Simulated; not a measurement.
Single-point calculation, with input and output: TaN

TaN (P6₃/mmc, 4 atoms in the cell), computed with DFT PBE, scalar-relativistic, plane waves, PAW, no spin polarisation.

The structure was built on a prototype by a generator; it need not be a known phase. It belongs to a series of runs on one base structure; here: stacking AA, relaxed, on a denser mesh. Figures and captions count atoms from 1; the log counts them from 0 in places.

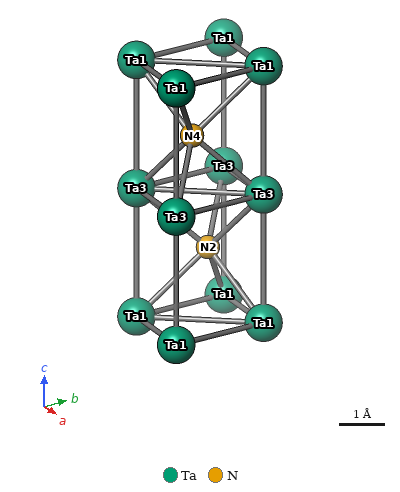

Figure 1. The structure as given in the input (ball-and-stick view of the cell of the calculation, seen slightly off an axis; atoms are numbered from 1 in the order of the input).

### Input
```yaml
crystal:
  lattice:
    - [2.9175483085, 0.0, 0.0]
    - [-1.4587741543, 2.526670952, 0.0]
    - [0.0, 0.0, 5.9144863685]
  atoms:
    - { symbol: Ta, position: [0.0, 0.0, 0.0] }
    - { symbol: "N", position: [0.3333333333, 0.6666666667, 0.25] }
    - { symbol: Ta, position: [0.0, 0.0, 0.5] }
    - { symbol: "N", position: [0.6666666667, 0.3333333333, 0.75] }
basis:
  ecutwfc: 420
kpoints:
  mp_grid: { grid: [21, 21, 18] }
hamiltonian:
  xc: pbe
scf:
  occupations: { method: gaussian, width: 0.1 }
output:
  forces: true
  stress: true
  eigenvalues: true
```

Hardware: 1 thread of Arm Neoverse N1, 16 GiB of memory available, shared host.

Launch command:
```bash
dft run input.yaml --threads 1 --pin off --max-ram 2560MiB --backend cpu --events-out ev --progress --plain --runs-dir out
```

### What the program printed
```
Engine: dft, aarch64-unknown-linux-gnu
Pseudopotentials: kind: paw
Pseudopotential: Ta, paw, valence charge 13, recommended cutoff 420 eV (normal), Ta.paw
Pseudopotential: N, paw, valence charge 5, recommended cutoff 420 eV (normal), N.paw
Functional definition: PBE
  parameter kappa = 0.804
  parameter beta = 0.06672455060314922
  exchange = pbe_x(kappa = kappa, mu = beta*pi^2/3)
  correlation = pbe_c(beta = beta)
Crystal: 4 atoms, lattice volume = 43.600 Å³
Basis set: ecut = 420 eV, 847 PW (Γ), exchange–correlation on 40×40×80 points (8 copies of the dense FFT grid, shifted against one another)
Bands: 22, of which v1, the nominal top of the filled ones, is band 18 counted from 1 (17 counted from 0)
Symmetry: 24 space group operations
Space group: P63/mmc (ITA 194), of the structure as read, at distance tolerance 3.5e-5 Å
k-points: 480 of 7938
Non-local potential: Ta, projectors of the file, l = 0: 3, l = 1: 2, l = 2: 2, l = 3: 1
Non-local potential: N, projectors of the file, l = 0: 2, l = 1: 2, l = 2: 1
PAW form: soft (Blöchl's): semilocal exchange-correlation on the pseudo side does not see the compensation charge
PAW one-centre angular grid: Ta, 590 points (default); XC on 64 Gauss nodes
PAW one-centre angular grid: N, 110 points (default); XC on 64 Gauss nodes
Initial density: superposition of atomic densities (neutral atoms: chi_scale 0, normalization atom), corrected by the library's trained network
Initial wavefunctions: pseudopotential atomic-orbital guess
Functional: x = pbe(κ = 0.804, μ = 0.2195149727645171), c = pbe(β = 0.06672455060314922)
SCF iter   1: F=—  HF=-20636.200510 eV  |F-HF|=—  |Δ(HF+E_count)|=         —  Δρ=7.12e-3  dr2=1.59e-2  ethr=1.77e-3  ⟨swp⟩=5.1  Hψ=46907  notcnv=0
preconditioner: auto → Kerker (q_TF=auto, 2.643 Å⁻¹)  [metal: Δε(μ)=0.010 eV  Ē_g=9.393 eV  σ=0.100 eV  W_gap=0.06  n_scr=10 (ndim 8)  ℏωp=25.1 eV  f_vac=0.000  D(μ)=1.07/eV (n_scr^D=2)]
SCF iter   2: F=—  HF=-20636.197942 eV  |F-HF|=—  |Δ(HF+E_count)|=   2.57e-3  Δρ=4.22e-3  dr2=6.40e-3  ethr=4.41e-5  ⟨swp⟩=1.0  Hψ=14408  notcnv=0
SCF iter   3: F=—  HF=-20636.196352 eV  |F-HF|=—  |Δ(HF+E_count)|=   1.59e-3  Δρ=8.14e-4  dr2=2.60e-4  ethr=1.78e-5  ⟨swp⟩=2.3  Hψ=15621  notcnv=0
SCF iter   4: F=—  HF=-20636.196300 eV  |F-HF|=—  |Δ(HF+E_count)|=   5.17e-5  Δρ=3.38e-4  dr2=3.65e-5  ethr=7.23e-7  ⟨swp⟩=2.0  Hψ=14984  notcnv=0
SCF iter   5: F=—  HF=-20636.196275 eV  |F-HF|=—  |Δ(HF+E_count)|=   2.56e-5  Δρ=6.02e-5  dr2=1.23e-6  ethr=1.01e-7  ⟨swp⟩=2.2  Hψ=16746  notcnv=0
SCF iter   6: F=-20636.196275 eV  HF=-20636.196275 eV  |F-HF|=6.64e-8  |Δ(HF+E_count)|=   4.78e-7  Δρ=1.61e-5  dr2=8.37e-8  ethr=2.78e-10  ⟨swp⟩=3.6  Hψ=44389  notcnv=0
SCF 1 converged in 6 iterations: F = -20636.196275 eV  dr2 = 8.37e-8
  greatest PAW one-centre occupation: 0.999 electrons in one spin orbital (limit 2), on the Ta atom at site 2 (counted from 0), in its partial waves of l = 0
```

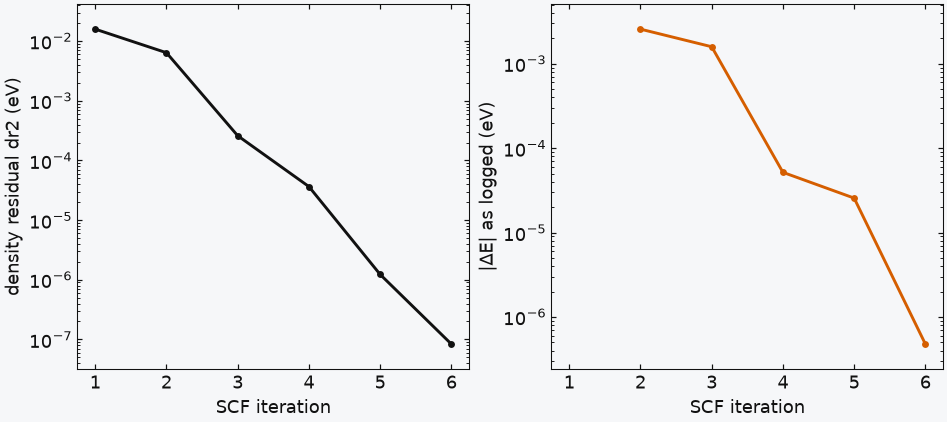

Figure 2. Convergence of the self-consistent field: density residual dr2 and size of the energy change against the SCF iteration. The residual falls at every step.

```
SCF converged after 6 iterations
Free energy (F): -20636.196275 eV
Harris-Foulkes:  -20636.196275 eV  (|F-HF|=6.64e-8)
Internal energy: -20636.191044 eV  (E = F + TS)
E sigma→0 (E₀):  -20636.193660 eV
Entropy (-TS):   -0.005231 eV (-1.308 meV/atom)
Fermi energy:    20.000685 eV
--- Per-component energies (eV) ---
  E_band       = -110.018339
  E_kinetic    = 998.211582
  E_local      = -1215.842874  (includes V_loc(G=0)·N_el)
  E_nonlocal   = 119.966107
  E_hartree    = 408.554465
  E_xc         = -559.526753
  E_vxc        = -564.282412  (∫ρ·V_xc dr)
  E_paw        = -17048.343217  (= ΣΔE_a)
  E_vpaw       = -265.183864  (= ΣTr[D̂ρ^β])
  E_aug_tail   = 0.000424  (compensation charges beyond the density's cutoff)
  E_ewald      = -3339.210780
  E_smearing   = -0.005231  (= −TS)
  E_closure    = -0.000000  (closes the sum)
  Σ components = -20636.196275   (vs F -20636.196275, Δ=0.00e0)
--- Forces (eV/Å), atoms counted from 1 ---
  atom   1  Ta     0.00000000     0.00000000     0.00000000
  atom   2  N      0.00000000    -0.00000000     0.00000000
  atom   3  Ta    -0.00000000     0.00000000     0.00000000
  atom   4  N     -0.00000000     0.00000000     0.00000000
  max |Σ_I F_I| component: 3.70e-17 eV/Å
--- Stress (GPa, compression-positive) ---
       -0.100624      -0.000000       0.000000
       -0.000000      -0.100624       0.000000
        0.000000       0.000000       0.043794
  P = ⅓ Tr σ = -0.0525 GPa (-0.525 kbar)
--- Band table (eV; the first three rows and the last of 480) ---
  k-point 0: bands = ["-48.4546", "-48.4179", "-15.5555", "-14.8028", "-14.5468", "-14.5468", "-14.4861", "-14.4861", "2.4695", "4.8246", "10.7649", "15.1926", "15.1926", "15.7130", "16.5097", "18.0175", "18.0175", "19.7836", "19.7836", "20.5746", "20.5746", "22.3271"]
  k-point 1: bands = ["-48.4543", "-48.4182", "-15.5501", "-14.8089", "-14.5464", "-14.5464", "-14.4865", "-14.4865", "2.4842", "4.8004", "10.7985", "15.2050", "15.2050", "15.5939", "16.6216", "17.9570", "17.9570", "19.8441", "19.8441", "20.5834", "20.5834", "22.2665"]
  k-point 2: bands = ["-48.4535", "-48.4190", "-15.5341", "-14.8270", "-14.5450", "-14.5450", "-14.4879", "-14.4879", "2.5282", "4.7295", "10.8973", "15.2420", "15.2420", "15.3329", "16.8627", "17.7977", "17.7977", "20.0020", "20.0020", "20.6093", "20.6093", "22.0905"]
  k-point 479: bands = ["-48.3433", "-48.3433", "-15.2576", "-15.2576", "-15.2427", "-15.2427", "-14.9462", "-14.9462", "4.7913", "4.7913", "12.8843", "12.8843", "14.2453", "14.2453", "14.3162", "14.3162", "19.5826", "19.5826", "22.7015", "22.7015", "23.1331", "23.1331"]
```

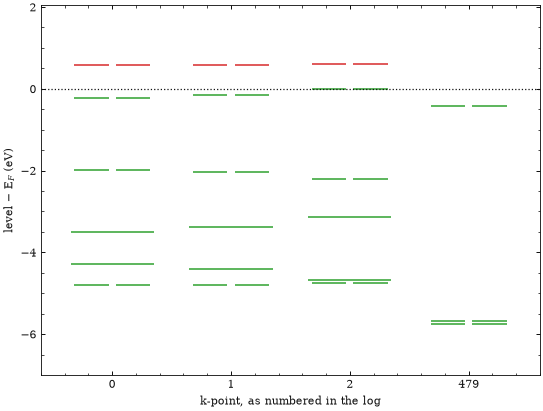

Figure 3. Kohn–Sham levels near the Fermi level (dotted) at the few k-points that the log prints; levels within 0.02 eV of each other stand side by side. The system is metallic on the full mesh.

### Key numbers

- outcome: converged
- space group (tolerance 0.01 Å): P6₃/mmc (194)
- electrons treated: 36
- free energy: −20636.1963 eV
- Fermi energy: 20.001 eV
- gap on the k-point mesh: none (metallic)
- pressure: −0.05 GPa
- largest force (length of the vector): under 0.001 eV/Å
- wall time: 35 s
- peak memory: 0.58 GiB

### Notes

Spin–orbit coupling is left out, which matters for Ta.
